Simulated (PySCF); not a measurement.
# C₄H₆ClNSi: NMR shifts, electronic excitations and K edges in gas and solvents, part 2 of 2

PySCF 2.14.0. Atoms count from 0. Earlier steps stand in the parts before.

## Step 8: K-edge absorption: BHandHLYP/def2-SVPD+aug-pcX-1+pcseg-1

Job settings and geometry (Å):

```
{"job": {"kind": "xas", "xc": "BHandHLYP", "basis": {"default": "aug-pcX-1", "H": "pcseg-1", "Si": "def2-SVPD", "Cl": "def2-SVPD"}}, "charge": 0, "multiplicity": 1}
C      0.935112     1.082895     0.761590
C      0.471462    -0.128777     0.012579
C      1.265606    -0.952702    -0.686864
Cl     2.974733    -0.765345    -0.840235
Si    -1.347121    -0.547997     0.024418
C     -2.263240     0.884749    -0.738089
N     -2.805238     1.795179    -1.209622
H      0.413884     1.985307     0.402372
H      0.708530     0.990749     1.836483
H      2.016638     1.236262     0.646925
H      0.896341    -1.825241    -1.232300
H     -1.634220    -1.757150    -0.793399
H     -1.888330    -0.686677     1.405443
```

Level: core-valence-separated TDA BHandHLYP/aug-pcX-1 H:pcseg-1 Si:def2-SVPD Cl:def2-SVPD, K edges, non-relativistic, gas phase.

Output:

```text
coarse grid: 12376 points
cycle   1  E = -959.9156697422  dE =  7.339e-01  |g| = 4.607e-01  |ddm| = 4.771e+00
cycle   2  E = -959.8743968649  dE =  4.127e-02  |g| = 6.839e-01  |ddm| = 1.280e+00
cycle   3  E = -959.9781062429  dE = -1.037e-01  |g| = 9.079e-02  |ddm| = 5.623e-01
cycle   4  E = -959.9794540855  dE = -1.348e-03  |g| = 5.351e-02  |ddm| = 1.513e-01
cycle   5  E = -959.9800905460  dE = -6.365e-04  |g| = 1.423e-02  |ddm| = 7.869e-02
cycle   6  E = -959.9801432725  dE = -5.273e-05  |g| = 2.546e-03  |ddm| = 2.530e-02
cycle   7  E = -959.9801452704  dE = -1.998e-06  |g| = 1.061e-03  |ddm| = 5.357e-03
final grid: 111728 points
cycle   8  E = -960.0704529896  dE = -5.585e-05  |g| = 2.467e-03  |ddm| = 4.407e-02
cycle   9  E = -960.0704532208  dE = -2.312e-07  |g| = 1.969e-03  |ddm| = 6.094e-03
cycle  10  E = -960.0704540495  dE = -8.287e-07  |g| = 5.959e-04  |ddm| = 2.582e-03
cycle  11  E = -960.0704541027  dE = -5.321e-08  |g| = 3.687e-04  |ddm| = 6.653e-04
cycle  12  E = -960.0704541305  dE = -2.773e-08  |g| = 4.989e-05  |ddm| = 2.952e-04
cycle  13  E = -960.0704541311  dE = -6.280e-10  |g| = 1.759e-05  |ddm| = 1.084e-04
converged SCF energy = -960.0704541311

C K edge
   eV          f      from atoms
  282.649   0.05618   C1
  282.990   0.04931   C5
  283.044   0.05137   C5
  283.743   0.06522   C2
  285.166   0.00006   C0
  285.785   0.01478   C1
  285.799   0.00760   C0 C1
  285.930   0.06216   C2
  286.190   0.01013   C5
  286.481   0.01228   C0
  286.537   0.00231   C1
  286.590   0.01091   C0
  286.735   0.02565   C0
  286.878   0.00057   C5
  286.966   0.00585   C1
  287.084   0.01338   C0
  287.108   0.00552   C1
  287.257   0.00425   C1
  287.268   0.00482   C5
  287.378   0.01578   C5

N K edge
   eV          f      from atoms
  396.693   0.06259   N6
  396.801   0.06246   N6
  401.368   0.00013   N6
  401.503   0.00129   N6
  402.335   0.00111   N6
  402.432   0.00207   N6
  402.576   0.00069   N6
  402.659   0.00131   N6
```

Wall time 55 s (1 thread, shared host).

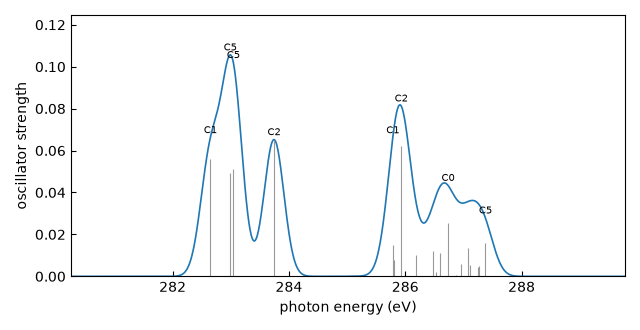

The C K edge. Lines are broadened to a width of 0.40 eV (Gaussian).

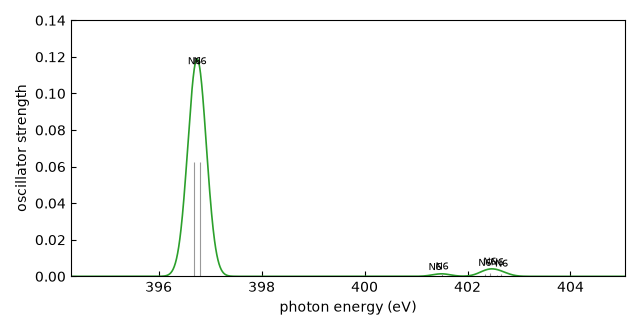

The N K edge. Lines are broadened to a width of 0.40 eV (Gaussian).

## Step 9: Run by run: NMR shifts

Shifts (ppm) of some atoms, chosen among heavy atoms and hydrogens apart, means over like atoms, with basis size and wall time:

| run | C2 | C1 | C5 | C0 | H10 | H11 | N6 | functions | time |
| --- | --- | --- | --- | --- | --- | --- | --- | --- | --- |
| PBE0/pcSseg-1 in acetone | 144.7 | 137.4 | 130.8 | 17.9 | 6.63 | 4.61 | 354.0 | 163 | 45 s |
| PBE0/pcSseg-1 in chloroform | 144.5 | 136.9 | 129.1 | 17.7 | 6.57 | 4.57 | 358.9 | 163 | 42 s |

The continuum's effect on the ground state:

| solvent | ε | polarisation energy (Eh) | μ (D) |
| --- | --- | --- | --- |
| chloroform | 4.71 | -0.0077 | 3.82 |
| acetone | 20.49 | -0.0106 | 4.04 |

## Step 10: Comparing the runs: electronic excitations

Excitations and ground-state properties, with basis size and wall time:

| run | lowest singlet (eV) | brightest (eV) | f | gap (eV) | α (Å³) | μ (D) | functions | time |
| --- | --- | --- | --- | --- | --- | --- | --- | --- |
| B3LYP/def2-SVPD | 5.79 | 6.26 | 0.230 | 6.27 | 14.03 | 3.23 | 199 | 71 s |
| B3LYP/def2-SVPD in acetone | 5.56 | 6.22 | 0.371 | 6.20 | 18.72 | 4.13 | 199 | 56 s |
| B3LYP/def2-SVPD in chloroform | 5.61 | 6.20 | 0.358 | 6.22 | 17.37 | 3.90 | 199 | 55 s |

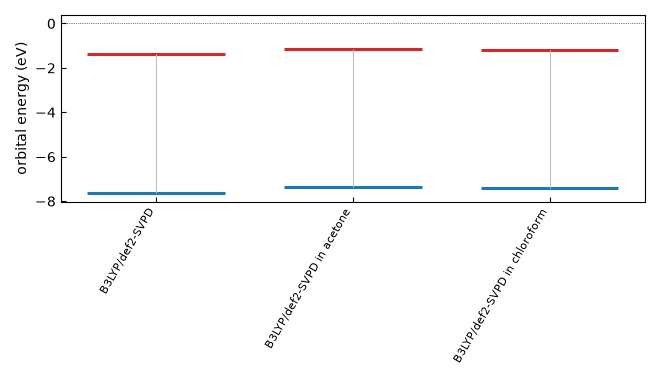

HOMO (blue) and LUMO (red) run by run.

The continuum's effect on the ground state:

| solvent | ε | polarisation energy (Eh) | μ (D) |
| --- | --- | --- | --- |
| chloroform | 4.71 | -0.0078 | 3.90 |
| acetone | 20.49 | -0.0109 | 4.13 |

## Step 11: What came out

The summary covers parts 1 to 2.

| quantity | value |
| --- | --- |
| point group | C1 |
| rotational constants (main isotopes) | 3.91, 0.76, 0.73 GHz |
| ¹³C shifts against TMS (PBE0/pcSseg-1, acetone) | 144.7, 137.4, 130.8, 17.9 ppm |
| ¹H shifts against TMS (PBE0/pcSseg-1, acetone, means over atoms taken as alike) | 6.63, 4.61, 2.24 ppm |
| ²⁹Si shifts against TMS (PBE0/pcSseg-1, acetone) | -64.5 ppm |
| ¹⁵N shifts against NH3 (PBE0/pcSseg-1, acetone) | 354.0 ppm |
| shieldings of Cl (PBE0/pcSseg-1, acetone) | Cl3 719.4 ppm |
| lowest singlet (B3LYP/def2-SVPD) | 5.79 eV (214 nm), f = 0.059 |
| brightest single state of those computed | state 3, 6.26 eV, f = 0.230 |
| C K edge | first line 282.65 eV, strongest 283.74 eV (f = 0.065) |
| N K edge | first line 396.69 eV, strongest 396.69 eV (f = 0.063) |
| range of the shift of N6 | 354.0 to 358.9 ppm |
| range of the lowest singlet | 5.56 to 5.79 eV |

**Reading.** Over 4 steps the energy fell by 0.067 eV; of the close pairs, Si4–H11 changed most, 1.461 to 1.488 Å. The most deshielded hydrogen is H10 (hydrogen on an alkene CH), at 6.63 ppm: attached to an sp2 carbon and in the plane of the double bond. The lowest singlet, at 5.79 eV, is HOMO→LUMO+1 0.49, HOMO→LUMO 0.43 and is bright; of the 6 states computed, the strongest absorption comes from state 3 at 6.26 eV. At the C edge the strongest single line lifts a 1s electron of C2 into several orbitals, led by LUMO (weight 0.70), 1.1 eV above the first line. At the N edge the strongest single line lifts a 1s electron of N6 into several orbitals, led by LUMO+1 (weight 0.22), and it is the first line. Absolute edge energies from this method are off by several eV; spacings are better. Among the atoms with a shift in every run: Across the 2 runs the shift of N6 moves most, between 354.0 (PBE0/pcSseg-1 in acetone) and 358.9 ppm (PBE0/pcSseg-1 in chloroform). The continuum holds electrostatics alone: no hydrogen bonds to the solvent, and the gas-phase geometry is kept. The lowest singlet runs from 5.56 eV (B3LYP/def2-SVPD in acetone) to 5.79 eV (B3LYP/def2-SVPD), while the orbital gap spans 6.20 to 6.27 eV. The lowest state need not be the same one in every run.
